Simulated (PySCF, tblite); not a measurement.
# C₄H₃BrF₃N₃: geometry, infrared bands and NMR shifts

What infrared bands and NMR shifts should C₄H₃BrF₃N₃ (`FC(F)(F)Cn1nncc1Br`) show?

Programs: tblite 0.8.0 and PySCF 2.14.0, with density-fitted response routines of our own. Each step states its level of theory. These are calculated values for one molecule in the gas phase, unless marked as measured. Atoms count from 0, in the outputs and in this text.

## (1) The molecule as given

14 atoms, charge 0, multiplicity 1; geometry from: force field or distance geometry start.

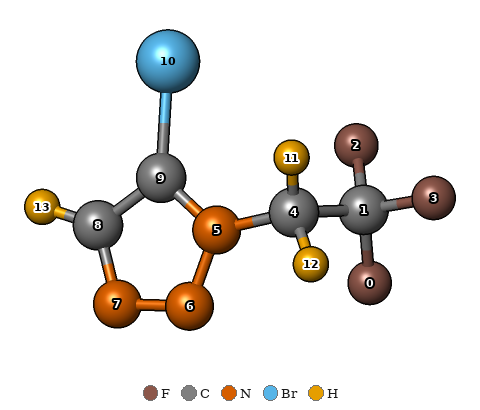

As it starts; fluorine brown, carbon grey, nitrogen orange, bromine blue, hydrogen amber, atoms numbered; sticks join atoms by distance.

## (2) Relaxing the molecule with GFN2-xTB

The job: settings as JSON, then the geometry in Å.

```
{"job": {"kind": "relax", "xc": "GFN2-xTB", "basis": "xTB"}, "charge": 0, "multiplicity": 1}
F     -1.858400    -1.327600    -1.025200
C     -1.944500    -0.370500    -0.035800
F     -1.824300    -0.920300     1.223300
F     -3.189800     0.259000    -0.115300
C     -0.918100     0.731300    -0.269200
N      0.439300     0.226800    -0.309400
N      1.015300    -0.186900    -1.451300
N      2.253100    -0.591700    -1.189300
C      2.477800    -0.440100     0.138500
C      1.322500     0.085500     0.704000
Br     1.038600     0.527300     2.550700
H     -1.032600     1.570800     0.436400
H     -1.191900     1.130700    -1.288300
H      3.412200    -0.694800     0.608800
```

Run with:

```console
OMP_NUM_THREADS=1 python probes_run.py task.json out
```

The driver reads the jobs from task.json and runs them one after another.

Standard output:

```text
step      E/eV     max force
  0   -1009.78037    2.558
  1   -1010.03956    1.194
  2   -1010.11962    0.793
  3   -1010.14861    0.375
  4   -1010.15844    0.335
  5   -1010.16470    0.300
  6   -1010.17415    0.300
  7   -1010.18050    0.198
  8   -1010.18391    0.144
  9   -1010.18577    0.119
 10   -1010.18737    0.114
 11   -1010.18865    0.101
 12   -1010.18951    0.087
 13   -1010.19009    0.070
 14   -1010.19059    0.073
 15   -1010.19102    0.059
 16   -1010.19134    0.041
 17   -1010.19158    0.041
 18   -1010.19184    0.050
 19   -1010.19217    0.063
 20   -1010.19258    0.076
 21   -1010.19298    0.070
 22   -1010.19326    0.047
 23   -1010.19342    0.036
 24   -1010.19354    0.039
 25   -1010.19366    0.036
 26   -1010.19378    0.026
 27   -1010.19389    0.030
 28   -1010.19399    0.024
 29   -1010.19409    0.033
 30   -1010.19422    0.032
 31   -1010.19438    0.034
 32   -1010.19458    0.043
 33   -1010.19485    0.045
 34   -1010.19517    0.057
 35   -1010.19546    0.044
 36   -1010.19560    0.029
 37   -1010.19566    0.016
 38   -1010.19569    0.015
 39   -1010.19572    0.015
 40   -1010.19576    0.020
 41   -1010.19579    0.014
 42   -1010.19580    0.012
 43   -1010.19582    0.010
 44   -1010.19584    0.016
 45   -1010.19587    0.017
 46   -1010.19589    0.012
 47   -1010.19591    0.012
 48   -1010.19594    0.013
 49   -1010.19598    0.022
 50   -1010.19603    0.022
 51   -1010.19609    0.023
 52   -1010.19618    0.027
 53   -1010.19633    0.028
 54   -1010.19652    0.041
 55   -1010.19670    0.033
 56   -1010.19684    0.025
 57   -1010.19697    0.030
 58   -1010.19709    0.029
 59   -1010.19718    0.029
 60   -1010.19723    0.017
 61   -1010.19727    0.020
 62   -1010.19730    0.014
 63   -1010.19733    0.010
 64   -1010.19734    0.010
 65   -1010.19736    0.010
```

The steps of the relaxation: (not every step is listed)

```
step  energy from step 0 (eV)  largest force (eV/Å)
   0                   0.0000                2.5575
   1                  -0.2592                1.1937
   2                  -0.3393                0.7935
   3                  -0.3682                0.3745
   4                  -0.3781                0.3346
   5                  -0.3843                0.3004
   6                  -0.3938                0.2997
   7                  -0.4001                0.1975
   8                  -0.4035                0.1444
  13                  -0.4097                0.0703
  18                  -0.4115                0.0503
  23                  -0.4130                0.0362
  28                  -0.4136                0.0237
  33                  -0.4145                0.0447
  38                  -0.4153                0.0145
  43                  -0.4155                0.0101
  48                  -0.4156                0.0133
  53                  -0.4160                0.0276
  58                  -0.4167                0.0295
  60                  -0.4169                0.0168
  61                  -0.4169                0.0199
  62                  -0.4169                0.0136
  63                  -0.4170                0.0102
  64                  -0.4170                0.0100
  65                  -0.4170                0.0099
```

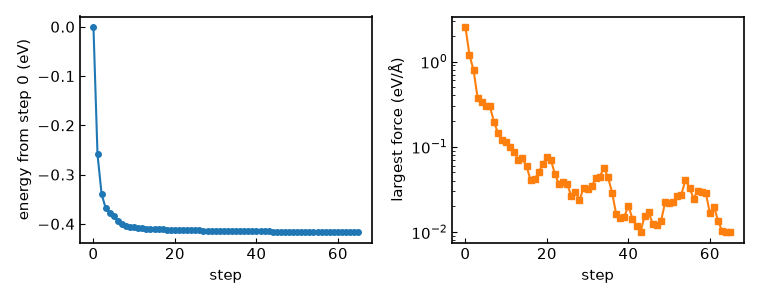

Energy and largest force along the relaxation.

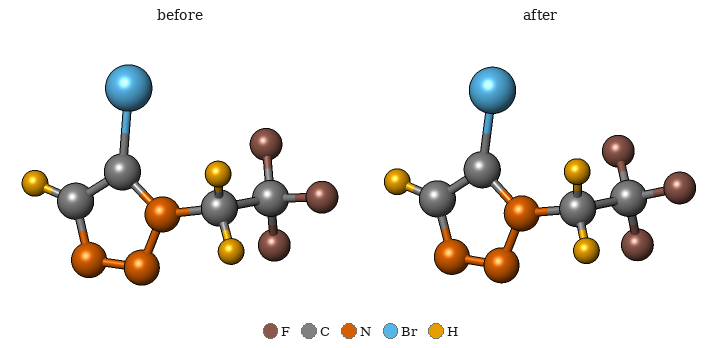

The geometry before (left) and after (right).

Distances of close pairs at the start and the end, largest changes first:

```
   bond  before (Å)  after (Å)  change (Å)
  C1–F3       1.398      1.337      -0.060
  N6–N7       1.328      1.272      -0.056
C9–Br10       1.920      1.864      -0.056
  F0–C1       1.379      1.332      -0.047
  C1–F2       1.379      1.337      -0.042
 C4–H12       1.128      1.094      -0.035
  C4–N5       1.449      1.430      -0.018
  N7–C8       1.355      1.343      -0.012
```

The next job starts from the end point, and lists it.

## (3) Vibrational analysis with GFN2-xTB

The job: settings as JSON, then the geometry in Å.

```
{"job": {"kind": "ir", "xc": "GFN2-xTB", "basis": "xTB"}, "charge": 0, "multiplicity": 1}
F     -1.949258    -1.238820    -1.053090
C     -1.911644    -0.354124    -0.057467
F     -1.638185    -1.033630     1.061219
F     -3.142756     0.150159     0.076872
C     -0.894035     0.766454    -0.311114
N      0.441941     0.255869    -0.313313
N      1.013132    -0.211899    -1.422644
N      2.180338    -0.633996    -1.143981
C      2.429719    -0.464974     0.164696
C      1.310677     0.111294     0.726348
Br     0.925981     0.684185     2.457887
H     -1.017471     1.523269     0.469823
H     -1.104406     1.193542    -1.295838
H      3.355287    -0.747803     0.618437
```

Standard output:

```text
mode    cm-1     km/mol
  1      24.6      0.05
  2      42.7      1.41
  3      81.5      0.90
  4     153.2      4.75
  5     185.1      9.30
  6     256.4      2.04
  7     293.1      3.14
  8     330.1      2.91
  9     357.3      8.29
 10     386.4     10.34
 11     469.8      9.78
 12     479.3     12.26
 13     579.8     35.64
 14     622.9      8.82
 15     685.6      1.18
 16     780.2      4.16
 17     816.5     10.77
 18     822.2      3.76
 19     904.1     24.07
 20     932.9     16.79
 21    1029.1     16.71
 22    1058.9     87.73
 23    1082.8    268.64
 24    1100.7     25.25
 25    1162.0    159.20
 26    1173.4    182.83
 27    1261.2     65.58
 28    1292.3     31.65
 29    1302.8     25.91
 30    1351.7     51.43
 31    1386.9     25.77
 32    1417.4     15.00
 33    1456.0      1.81
 34    2969.0      1.96
 35    2988.4      1.20
 36    3207.5      2.06
```

Which atoms move in the most intense modes:

```
cm⁻¹  km/mol                                  atoms
 580    35.6     F3 22 %, C4 17 %, C9 14 %, F0 11 %
1059    87.7  C1 21 %, H12 19 %, H13 13 %, H11 11 %
1083   268.6                       C1 70 %, F3 21 %
1162   159.2                                C1 68 %
1173   182.8            C1 43 %, H11 16 %, H12 13 %
1261    65.6             N5 39 %, H11 26 %, N6 18 %
1292    31.6    H12 31 %, N7 15 %, C4 13 %, C8 12 %
1352    51.4     N6 26 %, N7 24 %, C8 22 %, C9 18 %
```

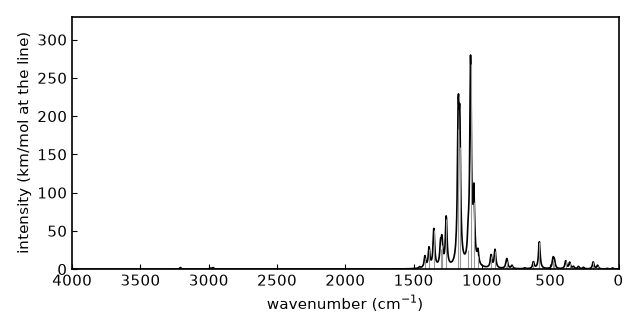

The infrared spectrum from these modes, unscaled. Lines are broadened to a width of 14 cm⁻¹ (Lorentzian).

## (4) NMR shieldings: PBE0/pcSseg-1

Same as in step 3 but for these lines:

```diff
@@ -1,2 +1,2 @@
-{"job": {"kind": "ir", "xc": "GFN2-xTB", "basis": "xTB"}, "charge": 0, "multiplicity": 1}
+{"job": {"kind": "nmr", "xc": "PBE0", "basis": "pcSseg-1"}, "charge": 0, "multiplicity": 1}
 F     -1.949258    -1.238820    -1.053090
```

Method: GIAO PBE0/pcSseg-1 NMR shielding, non-relativistic, gas phase.

Standard output:

```text
coarse grid: 66728 points
cycle   1  E = -3190.6832030833  dE =  1.116e+00  |g| = 1.191e+00  |ddm| = 3.873e+00
cycle   2  E = -3190.3989755277  dE =  2.842e-01  |g| = 1.658e+00  |ddm| = 1.722e+00
cycle   3  E = -3190.8423007569  dE = -4.433e-01  |g| = 3.383e-01  |ddm| = 1.326e+00
cycle   4  E = -3190.8599113559  dE = -1.761e-02  |g| = 1.640e-01  |ddm| = 3.715e-01
cycle   5  E = -3190.8653085724  dE = -5.397e-03  |g| = 2.981e-02  |ddm| = 1.394e-01
cycle   6  E = -3190.8654241448  dE = -1.156e-04  |g| = 5.312e-03  |ddm| = 1.951e-02
cycle   7  E = -3190.8654278508  dE = -3.706e-06  |g| = 2.142e-03  |ddm| = 5.110e-03
final grid: 141816 points
cycle   8  E = -3190.8654273464  dE =  2.177e-06  |g| = 3.868e-03  |ddm| = 5.139e-03
cycle   9  E = -3190.8654181530  dE =  9.193e-06  |g| = 7.548e-03  |ddm| = 8.950e-03
cycle  10  E = -3190.8654305246  dE = -1.237e-05  |g| = 4.623e-04  |ddm| = 6.097e-03
cycle  11  E = -3190.8654305725  dE = -4.791e-08  |g| = 5.410e-05  |ddm| = 3.682e-04
cycle  12  E = -3190.8654305731  dE = -5.848e-10  |g| = 8.677e-06  |ddm| = 4.383e-05
converged SCF energy = -3190.8654305731

GIAO shielding tensors (ppm)
atom      isotropic    diamagn.    paramagn.     s11        s22        s33       span
  0 F      254.316     473.262    -218.946    173.628    252.828    336.493    162.865
  1 C       55.278     242.204    -186.926     50.794     54.655     60.385      9.592
  2 F      257.659     475.645    -217.986    182.119    257.563    333.294    151.175
  3 F      260.362     468.610    -208.247    176.153    262.450    342.483    166.330
  4 C      134.797     246.964    -112.167    117.366    131.602    155.422     38.056
  5 N        8.621     330.821    -322.200   -155.183     69.375    111.672    266.856
  6 N     -141.837     316.189    -458.026   -401.453   -128.812    104.753    506.206
  7 N     -123.943     326.154    -450.097   -384.536   -180.808    193.514    578.051
  8 C       47.794     252.202    -204.408    -30.504     55.300    118.585    149.090
  9 C       50.171     250.441    -200.270    -21.919     69.005    103.427    125.346
 10 Br    2190.544    3120.777    -930.232   1590.453   2148.584   2832.596   1242.143
 11 H       26.849      28.901      -2.053     22.049     28.878     29.620      7.571
 12 H       26.654      27.909      -1.254     22.821     25.389     31.753      8.932
 13 H       23.864      30.256      -6.392     20.625     22.342     28.626      8.001
```

Run time: 2.3 min. Hardware: 1 thread of Intel Xeon at 2.50GHz, shared host; peak memory 0.95 GiB.

The references, computed at this level on geometries of the same kind, shield at (ppm): 1H TMS 31.72, 13C TMS 186.9, 19F CFCl3 170.9, 15N NH3 267.7, 79Br HBr 2622. Their shielding less the atom's gives the shift. The references are single molecules in the gas phase, so shifts against H2O, NH3 or PH3 are not on the usual liquid scales. Atoms listed in one row are averaged.

```
     atoms                                         environment  σ (ppm)  δ (ppm)  δ scaled to CDCl3
        C8                 aromatic CH next to a ring nitrogen     47.8    139.1              133.9
        C9                     aromatic carbon bearing bromine     50.2    136.8              116.7
        C1                                          CF3 carbon     55.3    131.6              126.6
        C4                                 sp3 CH2 bonded to N    134.8     52.1               49.0
       H13  hydrogen on an aromatic CH next to a ring nitrogen    23.86     7.85               7.51
  H11, H12                  hydrogen on an sp3 CH2 bonded to N    26.75     4.97               4.79
F0, F2, F3                             fluorine of a CF3 group    257.4    -86.5                  –
        N6                  pyridine-type nitrogen of an azole   -141.8    409.6                  –
        N7                  pyridine-type nitrogen of an azole   -123.9    391.7                  –
        N5                          pyrrole-type ring nitrogen      8.6    259.1                  –
      Br10                                 bromine bonded to C     2191      432                  –
```

The scaled column applies a straight-line fit of computed shieldings to shifts measured in CDCl3, with any fitted terms for Cl, Br or S neighbours, and one for carbons that bear F (root-mean-square error 0.16 ppm for H, 1.9 ppm for C).

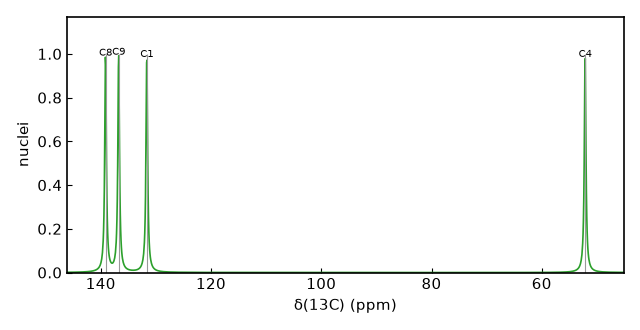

13C lines at the computed shifts, without couplings. Lines are broadened to a width of 0.35 ppm (Lorentzian).

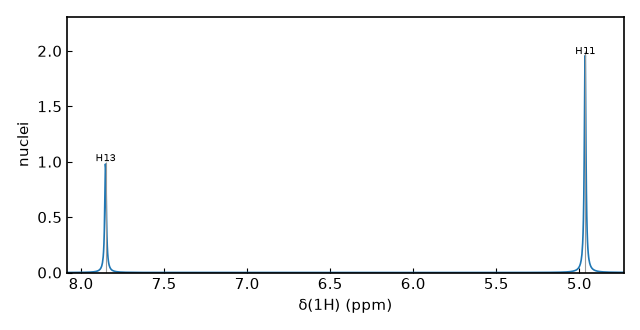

1H lines at the computed shifts, without couplings. Lines are broadened to a width of 0.01 ppm (Lorentzian).

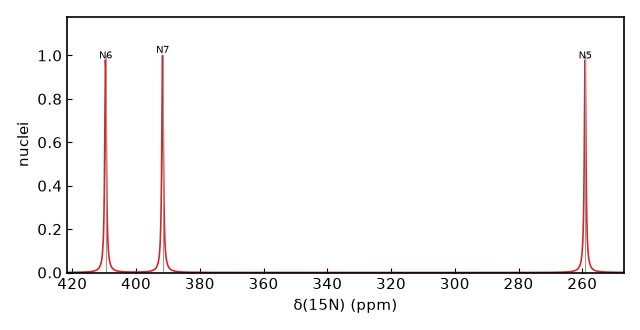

15N lines at the computed shifts, without couplings. Lines are broadened to a width of 0.60 ppm (Lorentzian).

Charges from the same density, by scheme (e):

```
     atoms  Mulliken    IAO  Hirshfeld  ESP fit
F0, F2, F3     -0.26  -0.28      -0.09    -0.24
        C1      0.77   0.81       0.26     0.85
        C4      0.00  -0.21      -0.04    -0.65
        N5     -0.51   0.02       0.03     0.83
        N6      0.00  -0.10      -0.07    -0.33
        N7     -0.23  -0.17      -0.13    -0.31
        C8      0.08  -0.12      -0.04     0.30
        C9      0.24  -0.07       0.01    -0.53
      Br10     -0.04   0.09       0.05     0.09
```

ESP fit charges:

F0 -0.24; C1 0.85; F2 -0.25; F3 -0.23; C4 -0.65; N5 0.83; N6 -0.33; N7 -0.31; C8 0.30; C9 -0.53; Br10 0.09; H11 0.19; H12 0.20; H13 0.09

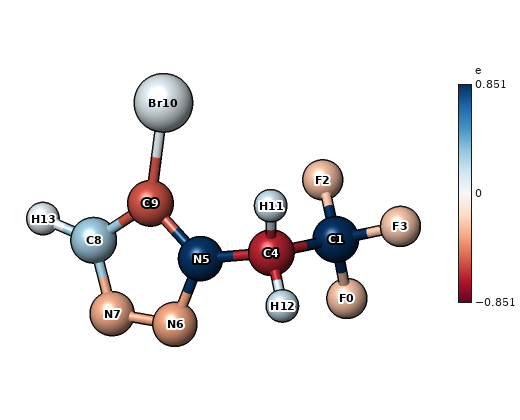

ESP fit charges, as colours on the atoms.

Mayer bond orders: F0–C1 1.03, C1–F2 1.01, C1–F3 1.01, C1–C4 0.99, C4–N5 0.91, N5–N6 1.15, N6–N7 1.49, N7–C8 1.35, C8–C9 1.39, C9–Br10 1.03, C9–N5 1.04.

Ring of atoms N5, N6, N7, C8, C9: NICS(0) -11.7, NICS(1) -12.3, NICS(1)zz -29.9 ppm.

## (5) What came out

| quantity | value |
| --- | --- |
| strongest single infrared mode (GFN2-xTB) | 1083 cm⁻¹, 269 km/mol |
| zero-point energy (GFN2-xTB) | 49.2 kcal/mol |
| 13C shifts against TMS (PBE0/pcSseg-1) | 139.1, 136.8, 131.6, 52.1 ppm |
| 1H shifts against TMS (PBE0/pcSseg-1) | 7.85, 4.97 ppm |
| 19F shifts against CFCl3 (PBE0/pcSseg-1) | -86.5 ppm |
| 15N shifts against NH3 (PBE0/pcSseg-1) | 409.6, 391.7, 259.1 ppm |
| 79Br shifts against HBr (PBE0/pcSseg-1) | 432 ppm |

**Reading.** Relaxing lowered the energy by 0.417 eV in 65 steps; the bonded pair that moved most is C1–F3, from 1.398 to 1.337 Å. All 36 modes are real, so the xTB geometry is a minimum. The strongest single mode, at 1083 cm⁻¹, moves mainly C1. GFN2-xTB is a fitted tight-binding method: band positions and strengths are rough. Its intensities can rank the bands wrongly. C9 stands next to heavy halogen, whose spin-orbit shielding this run leaves out, so the computed shift lies too far downfield, most of all for carbon beside Br or I. At PBE0/pcSseg-1: The widest tensor belongs to Br10: span 1242 ppm, with a paramagnetic part of -930 ppm. NICS(1)zz of -30 ppm above the planar ring from N5 marks a diatropic (aromatic) ring current. Spin-orbit coupling is left out, which matters for shieldings and couplings at and beside the heavy atoms.
